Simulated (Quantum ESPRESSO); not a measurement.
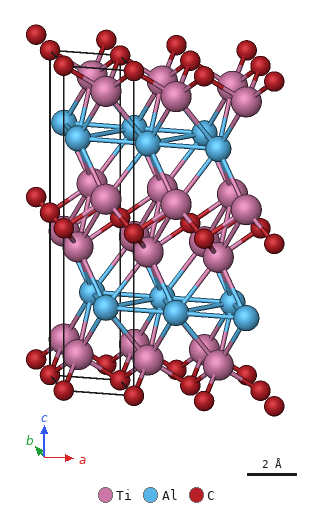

This is the input geometry for a relaxation of crystalline Ti2AlC (a generated structure, set up in P6_3/mmc). A ball-and-stick model of the cell of the calculation, repeated 3 × 2 × 1 with one cell outlined, seen slightly off an axis.

The run lets cell and atoms move.

The calculation used Quantum ESPRESSO 7.5, Kohn-Sham DFT of a periodic cell, PBE, SSSP 1.3 efficiency PBE.

Input
```
&CONTROL
  calculation = 'vc-relax'
  prefix = 'pwscf'
  outdir = './tmp'
  pseudo_dir = './pseudo'
  tprnfor = .true.
  tstress = .true.
  disk_io = 'low'
  nstep = 40
  forc_conv_thr = 0.0004
  etot_conv_thr = 1d-05
/
&SYSTEM
  ibrav = 0
  nat = 8
  ntyp = 3
  ecutwfc = 55
  ecutrho = 440
  nbnd = 42
  occupations = 'smearing'
  smearing = 'mv'
  degauss = 0.00734986
/
&ELECTRONS
  conv_thr = 1.6d-09
  electron_maxstep = 120
  mixing_beta = 0.5
/
&IONS
  ion_dynamics = 'bfgs'
/
&CELL
  cell_dynamics = 'bfgs'
  press = 0
  press_conv_thr = 0.3
/
ATOMIC_SPECIES
Ti    47.8670 ti_pbe_v1.4.uspp.F.UPF
Al    26.9815 Al.pbe-n-kjpaw_psl.1.0.0.UPF
C     12.0110 C.pbe-n-kjpaw_psl.1.0.0.UPF
CELL_PARAMETERS angstrom
   3.0400000000    0.0000000000    0.0000000000
  -1.5200000000    2.6327172275    0.0000000000
   0.0000000000    0.0000000000   13.5900000000
ATOMIC_POSITIONS crystal
Ti     0.3333333333    0.6666666667    0.0840000000
Ti     0.6666666667    0.3333333333    0.9160000000
Ti     0.6666666667    0.3333333333    0.5840000000
Ti     0.3333333333    0.6666666667    0.4160000000
Al     0.3333333333    0.6666666667    0.7500000000
Al     0.6666666667    0.3333333333    0.2500000000
C      0.0000000000    0.0000000000    0.0000000000
C      0.0000000000    0.0000000000    0.5000000000
K_POINTS automatic
12 12 3 0 0 0
```

Launched with:
```bash
OMP_NUM_THREADS=1 mpirun -n 4 pw.x -nk 4 -in pw.in > pw.out
```

> Predict the outcome.

The largest moves relative to the cell, 0.010 Å, are those of Ti atoms. Al and C stay in place. The drawn cell changes as follows: a = b 3.040 → 3.066 Å (+0.9 %), c 13.590 → 13.746 Å (+1.1 %); the volume changes by +2.9 %. Some distances before and after: Al–Ti 2.858 → 2.896 Å, Al–Al 3.040 → 3.066 Å, Ti–Ti 3.040 → 3.066 Å, C–Ti 2.094 → 2.108 Å. The space group stays P6_3/mmc (No. 194). Over 6 geometry steps the energy falls by 5.0 meV per atom. Largest force component: 0.05 eV/Å at the start, 0.0014 eV/Å at the end. Pressure: 4.26 GPa at the start and 0.01 GPa at the end. The run took 20 min on 4 threads of AMD EPYC 7571 (shared host), peak memory 1.1 GiB.

After the run, drawn alike:

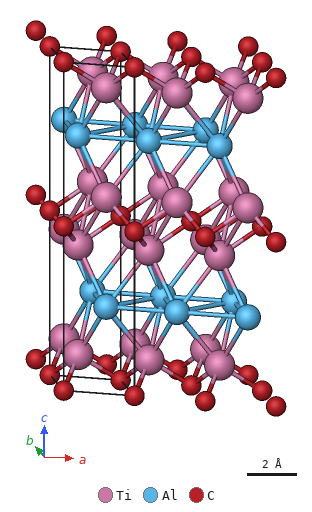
